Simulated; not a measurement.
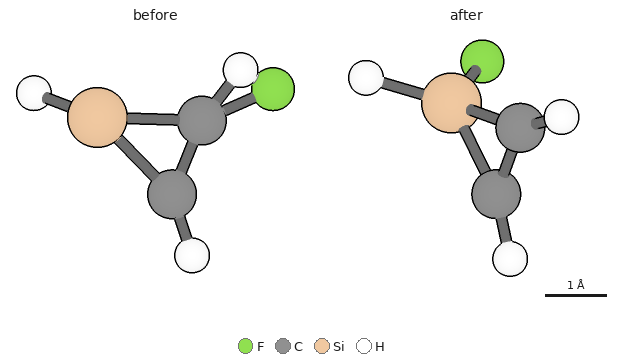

The structure of C₂H₃FSi before (left) and after (right) a relaxation, at one scale.

The picture is a ball-and-stick view, seen face on.



These are results of an electronic-structure code, RKS PBE-D4/def2-SVP, not measurements. Set-up: force threshold 0.03 eV/Å; at most 250 steps.

Question: What changed between the two?

Answer: The largest move after the best rigid fit is that of the F atom, 2.45 Å. Largest moves by element: F 2.45 Å, H 1.84 Å, Si 1.28 Å, C 0.77 Å. Some distances before and after: F–H 0.656 → 3.926 Å, C–F 1.320 → 3.016 Å, F–Si 3.044 → 1.640 Å, C–H 1.060 → 1.103 Å. New bonds form, among them: F–Si (3.04 → 1.64 Å). Bonds break, among them: C–F (1.32 → 3.02 Å), F–H (0.66 → 3.93 Å). Among the angles between lasting bonds that change: Si–C–H 125.5° → 157.4°, C–C–H 164.4° → 134.7°, C–Si–H 122.2° → 126.2°. The energy falls by 375.4 kcal/mol in 68 accepted moves (72 points after the start). The largest force component goes from 40 to 0.016 eV/Å. The line search rejected the trial steps at points 24, 33, 39, 49 of the run, counted from 0. The forces were under the threshold at step 23 (counted from 0), but the run went on from there. Cost: 64 s on 2 threads of Arm Neoverse V2, with other jobs on the host.
